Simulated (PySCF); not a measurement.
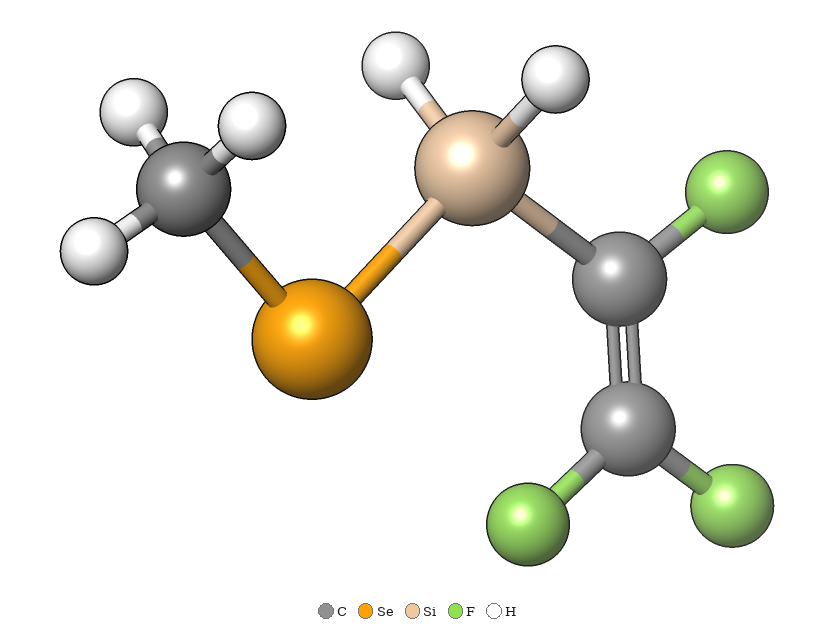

The computed structure is the end point of a GFN2-xTB optimisation. No frequency run is at hand to confirm it as a minimum. Method: ωB97X-D/def2-SVPD, gas phase (PySCF 2.14.0). Excitations: vertical, linear response.

What does the calculation give?

The species is C3H5F3SeSi (`C[Se][SiH2]C(F)=C(F)F`).
- dipole moment: 2.71 D
- HOMO energy (Kohn–Sham orbital): −8.65 eV
- LUMO energy (Kohn–Sham orbital): 1.09 eV
- HOMO–LUMO gap: 9.74 eV
- mean static polarisability: 92.8 bohr³
- lowest vertical singlet excitation: 5.05 eV
- its oscillator strength: 0.006

The geometry is semi-empirical. Around Se, Si such bond lengths and angles can be off by a tenth of an ångström or more and by several degrees, and values that hang on the shape move with them.

Timing: the TDDFT wB97X-D/def2-SVPD run behind this (13 atoms in its input) took 2.2 min on one thread of Intel Xeon at 2.5 GHz, with a peak memory of 1 GiB. The host was shared with other jobs.
